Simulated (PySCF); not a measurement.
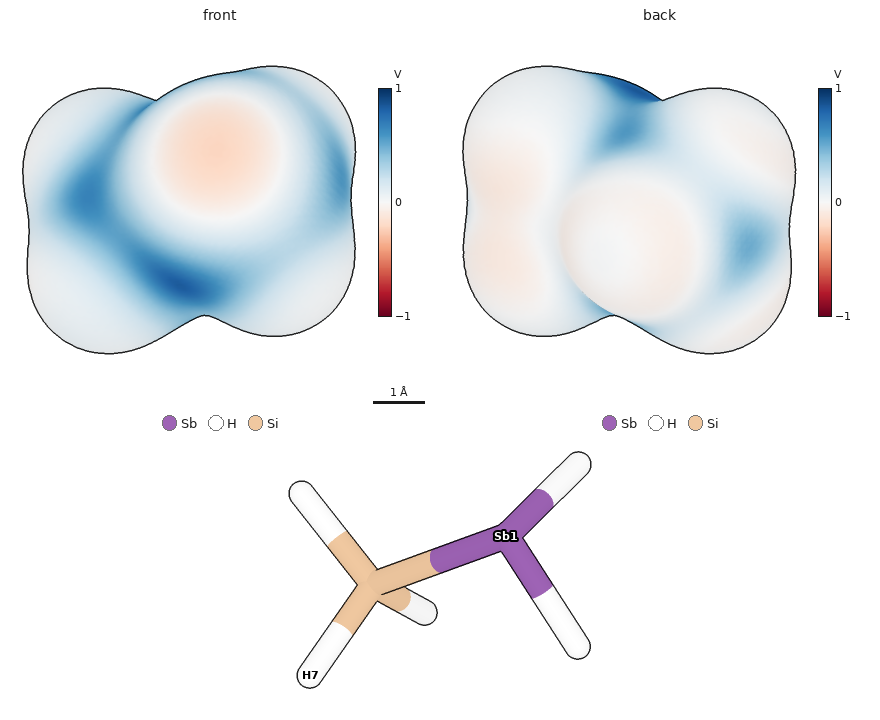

Figure. H5SbSi (SbH2(SiH3)). The molecular electrostatic potential painted on the density surface at 0.001 e/bohr³, seen from the front and from behind; red is negative and blue positive. The bare structure is drawn below in the same view.

Geometry: PBE0-D3(BJ)/def2-SVP; core potentials replace the inner electrons of Sb.

Computed with B3LYP/def2-SVPD, SCF density, gas phase, scalar-relativistic core potentials on the heavy atoms in PySCF 2.14.0.

The calculation's input:

```
{"job": {"kind": "uv", "xc": "B3LYP", "basis": "def2-SVPD", "ip": true, "nstates": 10}, "charge": 0, "multiplicity": 1}
Sb     0.652928     1.096561     1.139717
H      2.017415     1.051063     0.097798
H     -0.119336     2.257261     0.138912
Si    -0.448520    -0.830455    -0.181517
H     -0.430931    -0.600186    -1.657491
H     -1.864891    -0.979084     0.272749
H      0.285194    -2.097160     0.121282
```

Command:

```sh
OMP_NUM_THREADS=1 python probes_run.py task.json out
```

Describe the electrostatic potential map.

The most negative region (about −0.2 V) lies over H2, the most positive (about +0.8 V, or +18 kcal/mol for a unit charge) over Sb1.

How polar is the molecule by this calculation?

Its dipole moment is 0.27 D.

Timing: the TDDFT B3LYP/def2-SVPD run behind this (7 atoms in its input) needed 10 s on one thread of Arm Neoverse V2, with a peak memory of 0.41 GiB. The host was shared, so the time is rough.
